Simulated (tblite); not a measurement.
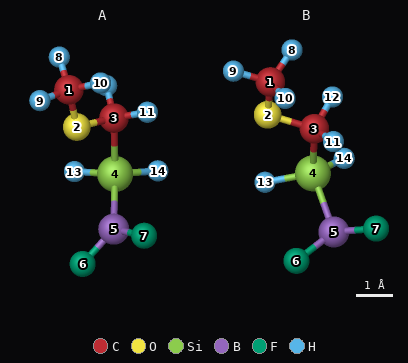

Two geometries of C$_{2}$H$_{7}$BF$_{2}$OSi, drawn at one scale. One is the start of a relaxation, the other its converged end. The picture is a ball-and-stick view, seen from a free direction.

These are results of GFN2-xTB geometry optimisation, gas phase in tblite 0.8.0, not measurements. 

**Which one is relaxed?**

Structure A is the relaxed one. The atom that moves furthest after the best rigid fit is H11 (1.17 Å). Largest moves by element: H 1.17 Å, F 0.99 Å, O 0.60 Å, B 0.59 Å, C 0.45 Å, Si 0.18 Å. Near-neighbour distances that change, for instance: B5–F6 1.453 → 1.320 Å, B5–F7 1.437 → 1.320 Å, C1–H8 1.135 → 1.097 Å, C3–Si4 1.880 → 1.915 Å. Among the angles between lasting bonds that change: Si4–B5–F6 115.4° → 124.2°, Si4–C3–H12 104.9° → 113.2°, Si4–B5–F7 115.9° → 124.0°. Groups turn about C3–Si4 by about 65°. The energy falls by 104.1 kJ/mol in 139 geometry steps. The run took 1.3 s on 1 thread of Arm Neoverse N1, on a shared host.
